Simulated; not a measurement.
**H on Ta(100): change of the work function**

Wanted: Δφ(θ) for H/Ta(100), starting from the hollow site.

Program: an electronic-structure code. Level of theory: plane-wave DFT, RPBE, built-in PAW, in the first sound run; inputs show where later runs differ. Results are calculated unless marked as measured.

### Step 1. The starting structure

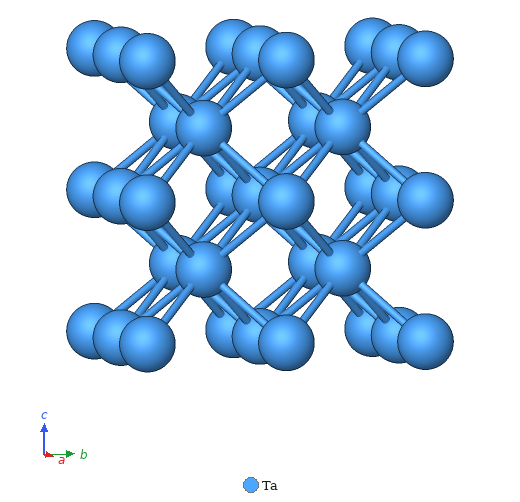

The starting structure, seen from the side, with the c axis up (tantalum blue). 2×2×1 cells are drawn. Some periodic images of atoms are drawn too.

The cell holds 5 atoms: 5 Ta. Cell: a = 3.310 Å, b = 3.310 Å, c = 24.620 Å, α = 90.0°, β = 90.0°, γ = 90.0°. Vacuum lies along c.

### Step 2. The clean slab

The bare slab comes first, as the zero from which every change is counted. The two lowest layers are held at bulk places and the upper ones relax. The dipole correction removes the false field that a one-sided slab makes across the periodic vacuum, so each face gets a flat vacuum level of its own.

input.yaml

```yaml
crystal:
  lattice:
    - [3.31, 0.0, 0.0]
    - [0.0, 3.31, 0.0]
    - [0.0, 0.0, 24.62]
  atoms:
    - { symbol: Ta, position: [0.0, 0.0, 0.3655564582] }
    - { symbol: Ta, position: [0.5, 0.5, 0.4327782291] }
    - { symbol: Ta, position: [0.0, 0.0, 0.5] }
    - { symbol: Ta, position: [0.5, 0.5, 0.5672217709] }
    - { symbol: Ta, position: [0.0, 0.0, 0.6344435418] }
kpoints:
  mp_grid: { grid: [9, 9, 1] }
hamiltonian:
  xc: rpbe
scf:
  occupations: { method: fermi_dirac, width: 0.1 }
  convergence: { dr2_threshold: 1.0e-08 }
efield:
  axis: 3
  dipole_correction: true
  ramp_position: 0.97
  ramp_width: 0.06
relax:
  f_tol: 0.02
  max_steps: 60
  constraints: [{ sites: [0, 1] }]
output:
  write_potential: true
  write_density: true
  volumetric_format: npy
```

The run is started by

```bash
dft run input.yaml --threads 4 --pin off --max-ram 12288MiB --backend cpu --events-out ev --progress --plain --runs-dir out
```

Numbers of over 12 decimals in the logs are rounded to 6 here.

The program printed:

```text
Engine: dft, aarch64-unknown-linux-gnu
Pseudopotentials: kind: paw
Pseudopotential: Ta, paw, valence charge 13, recommended cutoff 420 eV (normal), Ta.paw
Functional definition: RPBE
  parameter kappa = 0.804
  parameter beta = 0.066725
  exchange = rpbe_x(kappa = kappa, mu = beta*pi^2/3)
  correlation = pbe_c(beta = beta)
Crystal: 5 atoms, lattice volume = 269.739 Å³
Basis set: ecut = 420 eV, 5323 PW (Γ), exchange–correlation on 48×48×360 points (8 copies of the dense FFT grid, shifted against one another)
Bands: 39, of which v1, the nominal top of the filled ones, is band 33 counted from 1 (32 counted from 0)
Symmetry: 8 space group operations
k-points: 15 of 81
Non-local potential: Ta, projectors of the file, l = 0: 3, l = 1: 2, l = 2: 2, l = 3: 1
PAW form: soft (Blöchl's): semilocal exchange-correlation on the pseudo side does not see the compensation charge
PAW frozen core: Ta, regenerated for the run's functional, and the local potential with it (the file was generated under x = pbe(κ = 0.804, μ = 0.219515), c = pbe(β = 0.066725))
PAW one-centre angular grid: Ta, 590 points (default); XC on 64 Gauss nodes
Initial density: superposition of atomic densities (neutral atoms: chi_scale 0, normalization atom), corrected by the library's trained network
Initial wavefunctions: pseudopotential atomic-orbital guess
Functional: x = rpbe, c = pbe(β = 0.066725)
SCF iter   1: F=—  HF=-49720.703390 eV  |F-HF|=—  |Δ(HF+E_count)|=         —  Δρ=7.91e-3  dr2=2.35e0  ethr=1.77e-3  p=-0.000 e·Å  D=-5.18e-14 V/Å  ΔV_dip=0.00 eV  dr2_dipole=5.46e-8  V_vac-E_F(+/−)=3.96/3.96 eV  ⟨swp⟩=8.3  Hψ=2781  notcnv=0
efield: sawtooth ramp at fractional position 0.9700 (set: `efield.ramp_position`, or a place that a band, a saddle search or an elastic batch's reference lends), width 0.0600; the density the first Hamiltonian is built on has a dipole p = -0.000 e·Å; the dipole correction subtracts the counter field D = -5.18e-14 V/Å, which shifts the + side's vacuum level by +0.00 eV against the − side's; the planar-averaged density in the ramp window peaks in size at 2.5e-5 e/Å³
preconditioner: auto → LDOS  [metal: Δε(μ)=0.033 eV  Ē_g=3.342 eV  σ=0.100 eV  W_gap=0.08  n_scr=44 (ndim 8)  ℏωp=11.3 eV  f_vac=0.563  D(μ)=4.93/eV (n_scr^D=14)  β→1.0]
SCF iter   2: F=—  HF=-49720.637330 eV  |F-HF|=—  |Δ(HF+E_count)|=   6.61e-2  Δρ=4.55e-3  dr2=7.83e-1  ethr=1.77e-3  p=-0.000 e·Å  D=-7.91e-6 V/Å  ΔV_dip=0.00 eV  dr2_dipole=4.20e-9  V_vac-E_F(+/−)=3.71/3.71 eV  ⟨swp⟩=3.2  Hψ=883  notcnv=0
SCF iter   3: F=—  HF=-49720.612837 eV  |F-HF|=—  |Δ(HF+E_count)|=   2.45e-2  Δρ=7.13e-4  dr2=3.14e-3  ethr=1.20e-3  p=-0.000 e·Å  D=-8.21e-6 V/Å  ΔV_dip=0.00 eV  dr2_dipole=5.55e-10  V_vac-E_F(+/−)=3.80/3.80 eV  ⟨swp⟩=2.4  Hψ=670  notcnv=0
SCF iter   4: F=—  HF=-49720.614217 eV  |F-HF|=—  |Δ(HF+E_count)|=   1.38e-3  Δρ=2.87e-4  dr2=6.51e-4  ethr=4.83e-6  p=-0.000 e·Å  D=-2.55e-6 V/Å  ΔV_dip=0.00 eV  dr2_dipole=2.42e-10  V_vac-E_F(+/−)=3.80/3.80 eV  ⟨swp⟩=2.8  Hψ=860  notcnv=0
SCF iter   5: F=—  HF=-49720.614283 eV  |F-HF|=—  |Δ(HF+E_count)|=   6.65e-5  Δρ=8.62e-5  dr2=7.37e-5  ethr=1.00e-6  p=-0.000 e·Å  D=-1.52e-6 V/Å  ΔV_dip=0.00 eV  dr2_dipole=4.99e-11  V_vac-E_F(+/−)=3.81/3.81 eV  ⟨swp⟩=2.0  Hψ=773  notcnv=0
SCF iter   6: F=—  HF=-49720.614280 eV  |F-HF|=—  |Δ(HF+E_count)|=   2.64e-6  Δρ=2.54e-5  dr2=1.72e-5  ethr=1.13e-7  p=-0.000 e·Å  D=-7.03e-7 V/Å  ΔV_dip=0.00 eV  dr2_dipole=2.83e-11  V_vac-E_F(+/−)=3.82/3.82 eV  ⟨swp⟩=2.1  Hψ=795  notcnv=0
SCF iter   7: F=—  HF=-49720.614279 eV  |F-HF|=—  |Δ(HF+E_count)|=   1.82e-6  Δρ=9.80e-6  dr2=7.36e-7  ethr=2.64e-8  p=-0.000 e·Å  D=-6.77e-8 V/Å  ΔV_dip=0.00 eV  dr2_dipole=1.00e-12  V_vac-E_F(+/−)=3.82/3.82 eV  ⟨swp⟩=2.1  Hψ=772  notcnv=0
SCF iter   8: F=—  HF=-49720.614350 eV  |F-HF|=—  |Δ(HF+E_count)|=   7.15e-5  Δρ=2.55e-6  dr2=3.33e-8  ethr=1.13e-9  p=0.000 e·Å  D=3.36e-9 V/Å  ΔV_dip=-0.00 eV  dr2_dipole=1.02e-13  V_vac-E_F(+/−)=3.82/3.82 eV  ⟨swp⟩=2.5  Hψ=1045  notcnv=0
SCF iter   9: F=-49720.614350 eV  HF=-49720.614350 eV  |F-HF|=3.35e-9  |Δ(HF+E_count)|=   5.25e-8  Δρ=7.70e-7  dr2=4.61e-9  ethr=1.54e-11  p=0.000 e·Å  D=2.20e-9 V/Å  ΔV_dip=-0.00 eV  dr2_dipole=6.44e-14  V_vac-E_F(+/−)=3.82/3.82 eV  ⟨swp⟩=11.4  Hψ=4492  notcnv=0
SCF 1 converged in 9 iterations: F = -49720.614350 eV  dr2 = 4.61e-9
  greatest PAW one-centre occupation: 0.999 electrons in one spin orbital (limit 2), on the Ta atom at site 3 (counted from 0), in its partial waves of l = 0
relax step   1: F+E_penalty+E_count = -49720.61435008 eV  Δ(F+E_penalty+E_count) = +0.000e0 eV  max|allowed force component| = 1.437e0 eV/Å  Δτ_max = 0.0000 Å  (9 SCF iters, accepted)
Initial density: handed on by an earlier stage of this run
Initial wavefunctions: those handed on with the density
SCF iter   1: F=—  HF=-49720.981109 eV  |F-HF|=—  |Δ(HF+E_count)|=         —  Δρ=1.62e-2  dr2=8.08e0  ethr=3.10e-3  p=-0.000 e·Å  D=-1.82e-7 V/Å  ΔV_dip=0.00 eV  dr2_dipole=1.58e0  V_vac-E_F(+/−)=3.92/3.92 eV  ⟨swp⟩=6.7  Hψ=1731  notcnv=0
efield: sawtooth ramp at fractional position 0.9700 (set: `efield.ramp_position`, or a place that a band, a saddle search or an elastic batch's reference lends), width 0.0600; the density the first Hamiltonian is built on has a dipole p = -0.000 e·Å; the dipole correction subtracts the counter field D = -1.82e-7 V/Å, which shifts the + side's vacuum level by +0.00 eV against the − side's; the planar-averaged density in the ramp window peaks in size at 1.4e-6 e/Å³
preconditioner: auto → LDOS  [metal: Δε(μ)=0.038 eV  Ē_g=3.364 eV  σ=0.100 eV  W_gap=0.09  n_scr=44 (ndim 8)  ℏωp=11.3 eV  f_vac=0.567  D(μ)=5.02/eV (n_scr^D=14)  β→1.0]
SCF iter   2: F=—  HF=-49720.689292 eV  |F-HF|=—  |Δ(HF+E_count)|=   2.92e-1  Δρ=6.95e-3  dr2=7.40e-1  ethr=3.10e-3  p=0.010 e·Å  D=6.54e-3 V/Å  ΔV_dip=-0.16 eV  dr2_dipole=5.38e-3  V_vac-E_F(+/−)=3.72/3.88 eV  ⟨swp⟩=3.2  Hψ=1018  notcnv=0
SCF iter   3: F=—  HF=-49720.648213 eV  |F-HF|=—  |Δ(HF+E_count)|=   4.11e-2  Δρ=2.59e-3  dr2=1.11e-1  ethr=1.14e-3  p=0.010 e·Å  D=6.43e-3 V/Å  ΔV_dip=-0.16 eV  dr2_dipole=1.85e-3  V_vac-E_F(+/−)=3.69/3.85 eV  ⟨swp⟩=2.8  Hψ=898  notcnv=0
SCF iter   4: F=—  HF=-49720.638055 eV  |F-HF|=—  |Δ(HF+E_count)|=   1.02e-2  Δρ=3.85e-4  dr2=1.79e-3  ethr=1.70e-4  p=0.013 e·Å  D=8.49e-3 V/Å  ΔV_dip=-0.21 eV  dr2_dipole=1.07e-4  V_vac-E_F(+/−)=3.63/3.84 eV  ⟨swp⟩=2.3  Hψ=789  notcnv=0
[...]
SCF iter   3: F=—  HF=-49720.740309 eV  |F-HF|=—  |Δ(HF+E_count)|=   2.55e-2  Δρ=1.22e-3  dr2=3.70e-2  ethr=9.13e-4  p=0.015 e·Å  D=1.00e-2 V/Å  ΔV_dip=-0.25 eV  dr2_dipole=4.93e-3  V_vac-E_F(+/−)=3.59/3.84 eV  ⟨swp⟩=2.5  Hψ=790  notcnv=0
SCF iter   4: F=—  HF=-49720.737440 eV  |F-HF|=—  |Δ(HF+E_count)|=   2.87e-3  Δρ=2.04e-4  dr2=4.70e-4  ethr=5.70e-5  p=0.014 e·Å  D=9.33e-3 V/Å  ΔV_dip=-0.23 eV  dr2_dipole=4.41e-5  V_vac-E_F(+/−)=3.61/3.84 eV  ⟨swp⟩=2.0  Hψ=765  notcnv=0
SCF iter   5: F=—  HF=-49720.737335 eV  |F-HF|=—  |Δ(HF+E_count)|=   1.05e-4  Δρ=8.43e-5  dr2=8.19e-5  ethr=7.23e-7  p=0.012 e·Å  D=8.30e-3 V/Å  ΔV_dip=-0.20 eV  dr2_dipole=2.52e-6  V_vac-E_F(+/−)=3.63/3.84 eV  ⟨swp⟩=3.0  Hψ=944  notcnv=0
SCF iter   6: F=—  HF=-49720.737308 eV  |F-HF|=—  |Δ(HF+E_count)|=   2.72e-5  Δρ=2.62e-5  dr2=9.91e-6  ethr=1.26e-7  p=0.012 e·Å  D=7.81e-3 V/Å  ΔV_dip=-0.19 eV  dr2_dipole=2.71e-6  V_vac-E_F(+/−)=3.64/3.84 eV  ⟨swp⟩=2.1  Hψ=769  notcnv=0
SCF iter   7: F=—  HF=-49720.737384 eV  |F-HF|=—  |Δ(HF+E_count)|=   7.65e-5  Δρ=5.80e-6  dr2=2.70e-7  ethr=1.52e-8  p=0.011 e·Å  D=7.50e-3 V/Å  ΔV_dip=-0.18 eV  dr2_dipole=1.28e-8  V_vac-E_F(+/−)=3.65/3.84 eV  ⟨swp⟩=2.1  Hψ=807  notcnv=0
SCF iter   8: F=—  HF=-49720.737384 eV  |F-HF|=—  |Δ(HF+E_count)|=   1.99e-7  Δρ=2.51e-6  dr2=2.75e-8  ethr=4.16e-10  p=0.011 e·Å  D=7.45e-3 V/Å  ΔV_dip=-0.18 eV  dr2_dipole=1.25e-9  V_vac-E_F(+/−)=3.65/3.84 eV  ⟨swp⟩=2.5  Hψ=1092  notcnv=0
SCF iter   9: F=-49720.737385 eV  HF=-49720.737385 eV  |F-HF|=1.41e-9  |Δ(HF+E_count)|=   2.31e-8  Δρ=9.10e-7  dr2=5.96e-9  ethr=1.54e-11  p=0.011 e·Å  D=7.43e-3 V/Å  ΔV_dip=-0.18 eV  dr2_dipole=3.82e-10  V_vac-E_F(+/−)=3.65/3.84 eV  ⟨swp⟩=11.4  Hψ=4467  notcnv=0
SCF 3 converged in 9 iterations: F = -49720.737385 eV  dr2 = 5.96e-9
relax step   3: F+E_penalty+E_count = -49720.73738451 eV  Δ(F+E_penalty+E_count) = -9.968e-2 eV  max|allowed force component| = 7.030e-2 eV/Å  Δτ_max = 0.1163 Å  (9 SCF iters, accepted)
SCF iter   1: F=—  HF=-49720.738097 eV  |F-HF|=—  |Δ(HF+E_count)|=         —  Δρ=7.41e-4  dr2=2.04e-2  ethr=4.56e-4  p=0.011 e·Å  D=7.43e-3 V/Å  ΔV_dip=-0.18 eV  dr2_dipole=3.98e-3  V_vac-E_F(+/−)=3.65/3.84 eV  ⟨swp⟩=1.7  Hψ=854  notcnv=0
efield: sawtooth ramp at fractional position 0.9700 (set: `efield.ramp_position`, or a place that a band, a saddle search or an elastic batch's reference lends), width 0.0600; the density the first Hamiltonian is built on has a dipole p = 0.011 e·Å; the dipole correction subtracts the counter field D = 7.43e-3 V/Å, which shifts the + side's vacuum level by -0.18 eV against the − side's; the planar-averaged density in the ramp window peaks in size at 4.5e-6 e/Å³
preconditioner: auto → LDOS  [metal: Δε(μ)=0.017 eV  Ē_g=3.315 eV  σ=0.100 eV  W_gap=0.04  n_scr=44 (ndim 8)  ℏωp=11.3 eV  f_vac=0.566  D(μ)=4.89/eV (n_scr^D=14)  β→1.0]
SCF iter   2: F=—  HF=-49720.737769 eV  |F-HF|=—  |Δ(HF+E_count)|=   3.27e-4  Δρ=3.62e-4  dr2=4.17e-3  ethr=3.14e-5  p=0.011 e·Å  D=7.16e-3 V/Å  ΔV_dip=-0.18 eV  dr2_dipole=3.28e-5  V_vac-E_F(+/−)=3.66/3.84 eV  ⟨swp⟩=1.0  Hψ=705  notcnv=0
SCF iter   3: F=—  HF=-49720.737608 eV  |F-HF|=—  |Δ(HF+E_count)|=   1.61e-4  Δρ=1.07e-4  dr2=3.18e-4  ethr=6.41e-6  p=0.011 e·Å  D=7.47e-3 V/Å  ΔV_dip=-0.18 eV  dr2_dipole=3.98e-5  V_vac-E_F(+/−)=3.65/3.84 eV  ⟨swp⟩=2.0  Hψ=665  notcnv=0
SCF iter   4: F=—  HF=-49720.737594 eV  |F-HF|=—  |Δ(HF+E_count)|=   1.40e-5  Δρ=1.85e-5  dr2=4.55e-6  ethr=4.90e-7  p=0.011 e·Å  D=7.53e-3 V/Å  ΔV_dip=-0.19 eV  dr2_dipole=1.50e-7  V_vac-E_F(+/−)=3.65/3.84 eV  ⟨swp⟩=2.1  Hψ=769  notcnv=0
SCF iter   5: F=—  HF=-49720.737649 eV  |F-HF|=—  |Δ(HF+E_count)|=   5.47e-5  Δρ=6.86e-6  dr2=5.42e-7  ethr=7.01e-9  p=0.011 e·Å  D=7.60e-3 V/Å  ΔV_dip=-0.19 eV  dr2_dipole=1.33e-8  V_vac-E_F(+/−)=3.65/3.84 eV  ⟨swp⟩=2.9  Hψ=941  notcnv=0
SCF iter   6: F=—  HF=-49720.737649 eV  |F-HF|=—  |Δ(HF+E_count)|=   1.04e-7  Δρ=2.29e-6  dr2=8.29e-8  ethr=8.34e-10  p=0.011 e·Å  D=7.64e-3 V/Å  ΔV_dip=-0.19 eV  dr2_dipole=3.34e-8  V_vac-E_F(+/−)=3.65/3.84 eV  ⟨swp⟩=2.1  Hψ=767  notcnv=0
SCF iter   7: F=-49720.737649 eV  HF=-49720.737649 eV  |F-HF|=1.18e-9  |Δ(HF+E_count)|=   1.14e-8  Δρ=6.40e-7  dr2=3.17e-9  ethr=1.54e-11  p=0.011 e·Å  D=7.66e-3 V/Å  ΔV_dip=-0.19 eV  dr2_dipole=9.16e-10  V_vac-E_F(+/−)=3.65/3.84 eV  ⟨swp⟩=9.5  Hψ=4626  notcnv=0
SCF 4 converged in 7 iterations: F = -49720.737649 eV  dr2 = 3.17e-9
relax step   4: F+E_penalty+E_count = -49720.73764907 eV  Δ(F+E_penalty+E_count) = -2.646e-4 eV  max|allowed force component| = 6.443e-3 eV/Å  Δτ_max = 0.0100 Å  (7 SCF iters, accepted)
NSCF: frozen V_eff on 15 k-points
the band table was solved once a step of the walk had ended and its energy, with any forces and stress, was formed, with the checks that follow a solve (2662 applications of the Hamiltonian). They found nothing against the state; the energy, forces and stress were not computed again (output.eigenvalues in the input reference)
WARN: The output density's exchange-correlation potential varies sharply where the density is thin. Do not read a vacuum level from v_tot or v_xc, or from such a field of the output density. On a cell that repeats whose density bears no net charge and no dipole along the vacuum's axis use v_es (v_loc + v_h of the components); under efield.dipole_correction with no amplitude use v_es + v_field, which holds any externa [...]
SCF converged after 7 iterations
Free energy (F): -49720.737649 eV
Harris-Foulkes:  -49720.737649 eV  (|F-HF|=1.18e-9)
Internal energy: -49720.572836 eV  (E = F + TS)
E sigma→0 (E₀):  -49720.655243 eV
Entropy (-TS):   -0.164813 eV (-32.963 meV/atom)
Fermi energy:    4.026148 eV
Dipole field:    D = 0.007699 V/Å  (p = 0.011477 e·Å, saw-weighted, corrected)
Work function:   Φ+ = 3.6485 eV   Φ− = 3.8381 eV
Levels:          The Fermi level and band energies are counted from a zero that moves with the ramp; work functions are not
--- Per-component energies (eV) ---
  E_band       = -1492.615626
  E_kinetic    = 1819.091786
  E_local      = -66652.226504  (includes V_loc(G=0)·N_el)
  E_nonlocal   = 68.903331
  E_hartree    = 32420.715008
  E_xc         = -1087.981451
  E_vxc        = -1011.453062  (∫ρ·V_xc dr)
  E_paw        = -42042.891230  (= ΣΔE_a)
  E_vpaw       = -558.348088  (= ΣTr[D̂ρ^β])
  E_aug_tail   = 0.000727  (compensation charges beyond the density's cutoff)
  E_efield     = 0.000044  (sawtooth field / dipole correction)
  E_vefield    = -0.003229  (∫n·V_field dr)
  E_ewald      = 25753.954586
  E_core_change = -0.139133  (= ΣΔE_core)
  E_smearing   = -0.164813  (= −TS)
  E_closure    = -0.000000  (closes the sum)
  Σ components = -49720.737649   (vs F -49720.737649, Δ=0.00e0)
--- Forces (eV/Å), atoms counted from 1 ---
  atom   1  Ta    -0.00000000     0.00000000     1.16359862
  atom   2  Ta     0.00000000     0.00000000    -1.15722321
  atom   3  Ta     0.00000000     0.00000000     0.00297544
  atom   4  Ta    -0.00000000     0.00000000    -0.00291385
  atom   5  Ta     0.00000000     0.00000000    -0.00644254
  max |Σ_I F_I| component: 5.55e-6 eV/Å
--- Band table (eV; the first three rows and the last of 15) ---
  k-point 0: bands = [... 29 lower, 4.0449, 4.4675, 4.4675, 4.6687, 4.6687, 4.6830, 5.0663, 5.1491, ... 2 higher]
  k-point 1: bands = [... 29 lower, 3.9778, 4.0495, 4.2262, 4.2925, 4.6884, 4.7483, 4.8269, 5.0278, ... 2 higher]
  k-point 2: bands = [... 29 lower, 3.3869, 3.6126, 3.7918, 4.2423, 4.3329, 4.4898, 5.1222, 5.4147, ... 2 higher]
  k-point 14: bands = [... 29 lower, 2.7546, 2.8098, 3.6686, 3.8380, 5.6192, 5.7458, 5.9604, 5.9645, ... 2 higher]
--- Relaxed structure (4 steps of the walk, 4 accepted, 0 SCFs on fresh bases) ---
  F+E_penalty+E_count = -49720.73764907 eV   max|allowed force component| = 6.443e-3 eV/Å
  atoms:
    - { symbol: Ta, position: [0.0, 0.0, 0.3655564582] }
    - { symbol: Ta, position: [0.5, 0.5, 0.4327782291] }
    - { symbol: Ta, position: [0, 0.0, 0.501475] }
    - { symbol: Ta, position: [0.5, 0.5, 0.570892] }
    - { symbol: Ta, position: [0, 0.0, 0.630644] }
```

It took 12 s on 4 threads of Arm Neoverse V2, shared host; peak memory 0.59 GiB.

The steps of the relaxation:

| step | energy less that of the first step (eV) | largest force component (eV/Å) |
| --- | --- | --- |
| 1 | 0.0000 | 1.4372 |
| 2 | -0.0234 | 1.6087 |
| 3 | -0.1230 | 0.0703 |
| 4 | -0.1233 | 0.0064 |

Forces are held to the 8 operations that the run works with; a distortion that breaks them can't arise in this run.

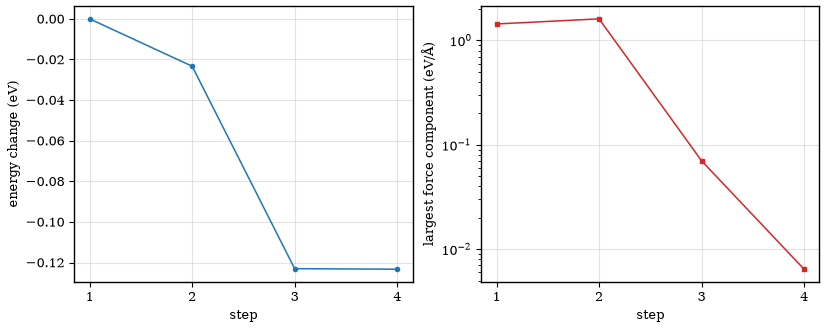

Energy and largest force along the relaxation.

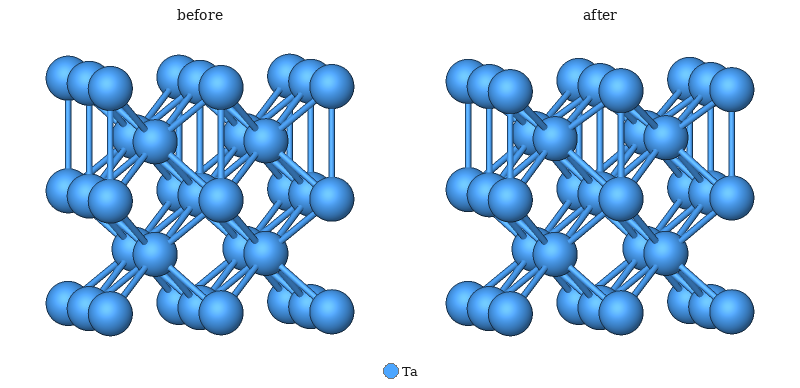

The structure before and after the relaxation, drawn at the same scale.

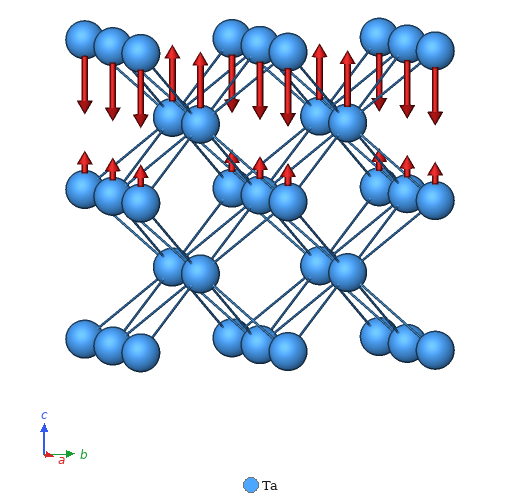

Displacements in the relaxation, exaggerated; the longest in the cell stands for 0.09 Å. 2×2×1 cells are drawn. Some periodic images of atoms are drawn too.

The atoms that moved most (Å):

| atom | dx | dy | dz | length |
| --- | --- | --- | --- | --- |
| Ta5 | 0.000 | 0.000 | -0.094 | 0.094 |
| Ta4 | 0.000 | 0.000 | 0.090 | 0.090 |
| Ta3 | 0.000 | 0.000 | 0.036 | 0.036 |

Final coordinates:

```cif
data_structure
_symmetry_space_group_name_H-M 'P 1'
_symmetry_Int_Tables_number 1
_cell_length_a 3.3100
_cell_length_b 3.3100
_cell_length_c 24.6200
_cell_angle_alpha 90.000
_cell_angle_beta 90.000
_cell_angle_gamma 90.000
_cell_volume 269.74
loop_
_atom_site_label
_atom_site_type_symbol
_atom_site_fract_x
_atom_site_fract_y
_atom_site_fract_z
_atom_site_occupancy
Ta1 Ta 0.00000 0.00000 0.36556 1
Ta2 Ta 0.50000 0.50000 0.43278 1
Ta3 Ta 0.00000 0.00000 0.50148 1
Ta4 Ta 0.50000 0.50000 0.57089 1
Ta5 Ta 0.00000 0.00000 0.63064 1
```

Numbers from this step:

```yaml
energy_at_zero_smearing: -49720.6552 eV
work_function_upper_face: 3.649 eV
work_function_lower_face: 3.838 eV
dipole_along_the_normal: 0.01148 e·Å
step_between_the_vacuum_levels: -0.1896 eV
```

Running mean over 1.655 Å of the planar mean; the ramp of the sawtooth is left out. Table of electron's electrostatic potential energy less the Fermi level by z:

| z (Å) | electron's electrostatic potential energy less the Fermi level (eV) |
| --- | --- |
| 4 | 3.84 |
| 5 | 3.82 |
| 6 | 3.71 |
| 7 | 2.85 |
| 8 | -2.72 |
| 9 | -9.86 |
| 10 | -10.2 |
| 11 | -9.98 |
| 12 | -9.97 |
| 13 | -9.74 |
| 14 | -10.5 |
| 15 | -11.8 |
| 16 | -7.59 |
| 17 | 0.917 |
| 18 | 3.30 |
| 19 | 3.60 |
| 20 | 3.64 |
| 21 | 3.65 |

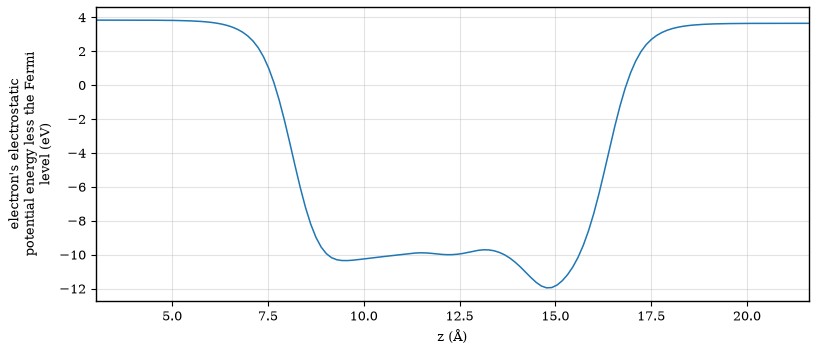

Electron's electrostatic potential energy less the Fermi level against z.

The relaxation took 4 steps and lowered the energy by 0.12 eV; the largest force on the free atoms ends at 0.0064 eV/Å.

The work function of the upper face is 3.65 eV.

(Continued in part 2 of 4.)

[Logs are printed without paths, hosts, clocks, repeated set-up lines and the standing remarks that a program may print on its own settings, such as how far it seeks lower states.]

[Hosts, paths, dates, database ids (printed as entryN), source tags and the programs' standing remarks are cut or masked in the printed files.]

[Maps of the electrostatic potential energy from the program leave out the sawtooth potential of an applied field or a dipole correction, so their vacuum need not be flat; planar profiles and work functions include it.]
